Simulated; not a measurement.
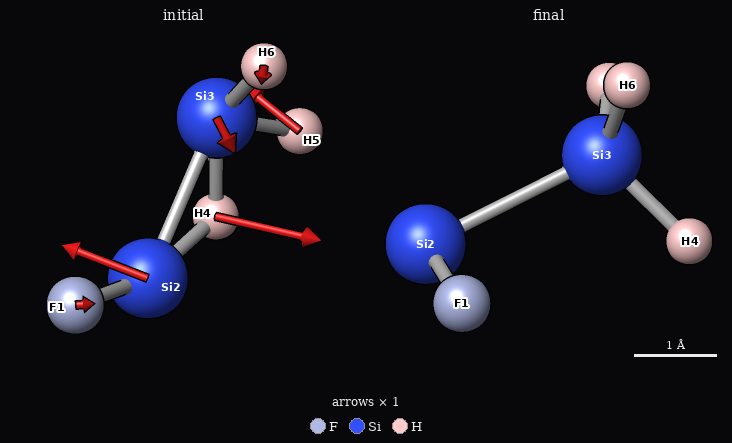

The structure of Si$_{2}$H$_{3}$F before (left) and after (right) a relaxation, at one scale. The red arrows give the displacements, at their true length.

The picture is a ball-and-stick view, seen from a free direction.

Theory: RKS PBE-D4/def2-SVP. Set-up: force threshold 0.03 eV/Å; at most 250 steps.

Q: Describe what moved and what it gained.

A: After 24 accepted moves (27 points after the start) the energy has fallen by 4.759 eV. Largest force component: 5.1 eV/Å at the start, 0.011 eV/Å at the end. The line search rejected the trial steps at points 7, 16, 23 of the run, counted from 0. The forces were under the threshold at step 22 (counted from 0), but the run went on from there. H4 moves most after the best rigid fit: 1.47 Å. Largest moves by element: H 1.47 Å, Si 1.17 Å, F 0.26 Å. Near-neighbour distances that change, for instance: Si2–H4 1.570 → 3.274 Å, Si2–Si3 2.184 → 2.453 Å, Si3–H4 1.420 → 1.512 Å, F1–Si2 1.597 → 1.662 Å. Among the angles between lasting bonds that change: Si2–Si3–H4 45.8° → 109.0°, H4–Si3–H5 62.7° → 108.2°, H4–Si3–H6 141.8° → 107.2°. The run took 23 s on 2 threads of Intel Xeon Platinum 8259CL @ 2.50GHz, on a shared host.
